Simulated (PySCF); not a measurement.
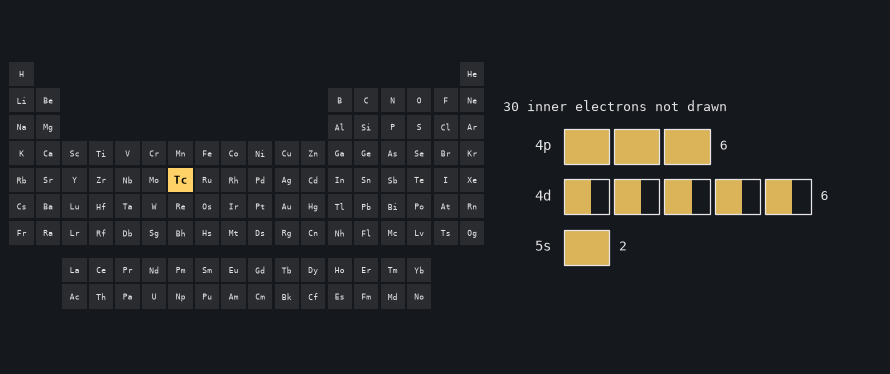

Left, the place of technetium in the periodic table; right, the outer shells of the nominal configuration: a box for each of the 2l + 1 orbitals, shaded by the share of the shell that is filled, with the electron count at the right.

# Atomic calculation, with input and output: Tc⁻

System: Tc⁻, configuration 1s2 2s2 2p6 3s2 3p6 3d10 4s2 4p6 4d6 5s2, multiplicity 5.
Method: unrestricted r2SCAN, aug-cc-pwCVTZ-PP with ECP28, scalar-relativistic core potential (PySCF).

**The input**
```python
from pyscf import gto, scf, dft, mp, cc
mol = gto.M(atom="Tc 0 0 0", charge=-1, spin=4, symmetry="D2h",
            basis="aug-cc-pwCVTZ-PP",
            ecp="aug-cc-pwCVTZ-PP")
mf = dft.UKS(mol, xc="R2SCAN")
mf.irrep_nelec = {'Ag': (4, 2), 'B1g': (1, 1), 'B2g': (1, 0), 'B3g': (1, 0), 'B1u': (1, 1), 'B2u': (1, 1), 'B3u': (1, 1)}
mf.kernel()
```

The script is an equivalent of what the driver set up; the driver started from orbitals of its own, so the log can be shorter than this script's would be, and it computed the properties (radii, ⟨L²⟩, response) afterwards. It held the occupations shell by shell, which the script's counts by irreducible representation don't always enforce.

**Output (extracts)**
```
damping factor = 0
level_shift factor = 0
DIIS = <class 'pyscf.scf.diis.CDIIS'>
diis_start_cycle = 1
diis_space = 10
diis_damp = 0
SCF conv_tol = 1e-09
SCF conv_tol_grad = None
number electrons alpha = 10  beta = 6
XC functionals = R2SCAN
    J. W. Furness, A. D. Kaplan, J. Ning, J. P. Perdew, and J. Sun.,  J. Phys. Chem. Lett. 11, 8208-8215 (2020)
    J. W. Furness, A. D. Kaplan, J. Ning, J. P. Perdew, and J. Sun.,  J. Phys. Chem. Lett. 11, 9248-9248 (2020)
    J. W. Furness, A. D. Kaplan, J. Ning, J. P. Perdew, and J. Sun.,  J. Phys. Chem. Lett. 11, 8208-8215 (2020)
    J. W. Furness, A. D. Kaplan, J. Ning, J. P. Perdew, and J. Sun.,  J. Phys. Chem. Lett. 11, 9248-9248 (2020)
cycle= 1 E= -80.4918907756773  delta_E= -0.0204  |g|= 0.0447  |ddm|= 2.08
cycle= 2 E= -80.4915011246048  delta_E= 0.00039  |g|= 0.0512  |ddm|= 0.154
cycle= 3 E= -80.4924348183811  delta_E= -0.000934  |g|= 0.0207  |ddm|= 0.0877
cycle= 4 E= -80.4926913355359  delta_E= -0.000257  |g|= 0.0025  |ddm|= 0.0487
cycle= 5 E= -80.4926999601109  delta_E= -8.62e-06  |g|= 0.000862  |ddm|= 0.0126
cycle= 6 E= -80.4927009390438  delta_E= -9.79e-07  |g|= 0.000122  |ddm|= 0.00711
cycle= 7 E= -80.4927010497187  delta_E= -1.11e-07  |g|= 5.9e-05  |ddm|= 0.00387
cycle= 8 E= -80.4927010570134  delta_E= -7.29e-09  |g|= 1e-05  |ddm|= 0.00115
cycle= 9 E= -80.4927010574589  delta_E= -4.46e-10  |g|= 7.21e-07  |ddm|= 0.000308
converged SCF energy = -80.4927010574589  <S^2> = 6.1483899  2S+1 = 5.0590078
```

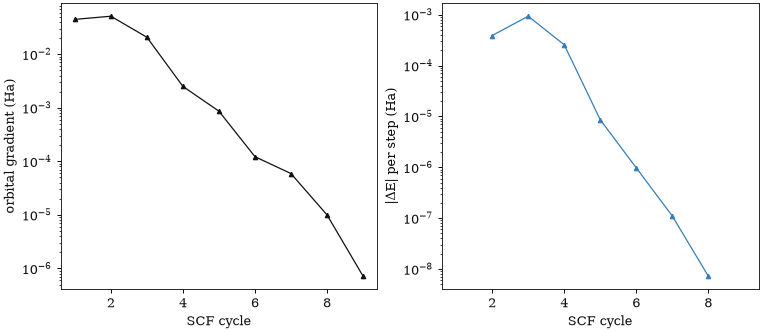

Convergence: orbital gradient and change of the energy from step to step (the smallest changes aren't drawn) against the SCF cycle. The residual falls almost steadily, with no more than small rises or pauses. It goes from 0.045 to 7.2×10⁻⁷ in 9 steps.

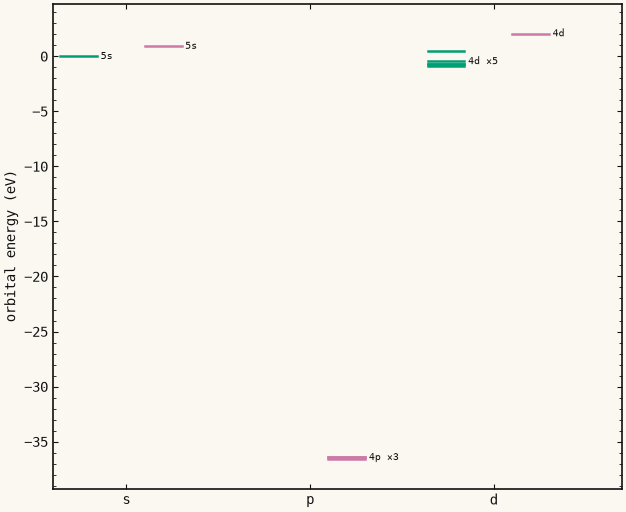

Orbital energies of the mean field, from the top down to −36.6 eV, by angular momentum, α spin at the left of each column and β at the right; ×n counts the orbitals under one label. The highest filled orbital is 4d β at 2.06 eV, the lowest empty one p β at 2.38 eV. A filled level above zero isn't a property of the atom (see the remarks).

**Summary**

| quantity | value |
| --- | --- |
| outcome | converged; a filled orbital lies above zero |
| total energy (valence electrons, under a core potential) | −80.492701 hartree |
| ⟨S²⟩ | 6.148 |
| ⟨L²⟩ | 6.07 |
| SCF iterations | 9 |
| hardware | 1 CPU thread, shared host |
| CPU time | 11 s (integrals apart) |

**Remarks**

The highest filled orbital (4d, 2.06 eV) lies above zero. That is common for anions, where the functional's self-interaction leaves the outer electrons unbound; only the finite basis holds them, so such levels depend on it.
